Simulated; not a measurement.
System: ZnBi₄Pb₂S₉, space group C2/m (No. 12), 16 atoms in the cell, a structure borrowed from another compound.

Space group C2/m (No. 12). a = 13.167 Å, b = 4.014 Å, c = 15.163 Å, α = 90.00°, β = 99.87°, γ = 90.00°
```csv
atom,site,symmetry,x,y,z
Bi,4i,m,0.2484,0.5000,0.1258
Bi,4i,m,0.3467,0.0000,0.4353
Pb,4i,m,0.0461,0.0000,0.3171
Zn,2a,2/m,0.0000,0.0000,0.0000
S,4i,m,0.1358,0.5000,0.9639
S,4i,m,0.1138,0.0000,0.1560
S,2c,2/m,0.0000,0.0000,0.5000
S,4i,m,0.2064,0.5000,0.3854
S,4i,m,0.4085,0.0000,0.2734
```

DFT with r2SCAN, PAW plane waves, no spin polarisation, 7×7×2 k mesh, 500 eV cutoff, Fermi-Dirac smearing of 0.024 eV.

What will the density of states look like?

There is a gap; over the k points computed it is 0.92 eV. By projected weight, the top eV of the valence band is S 3p (75 %); the bottom eV of the conduction band is Bi 6p (50 %) and S 3p (20 %). The upper group of valence states starts about 5.7 eV under the valence-band top, with a gap beneath it; it holds about 54 electrons a cell. Over the range shown, the centre of the Zn 3d weight lies 6.7 eV below the valence-band top, and the shell is essentially full.

The structure was built from a prototype or by substitution, so it need not be a known phase. The atoms aren't at rest in this cell (largest force 1.4 eV/Å), so the relaxed material can differ. Spin-orbit coupling is left out, which matters for Bi and Pb.

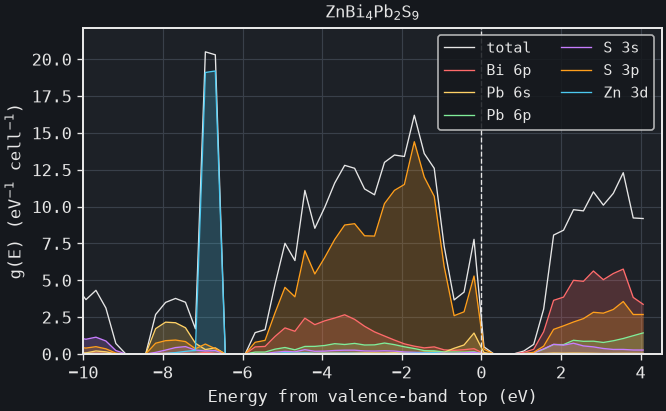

Density of states. Energies are counted from the top of the valence band. The partial curves are projected on Löwdin-orthogonalised atomic shells.

Timing: the run behind this (16 atoms in its input) took 3.8 min on one thread (processor not recorded). The program was a development build.
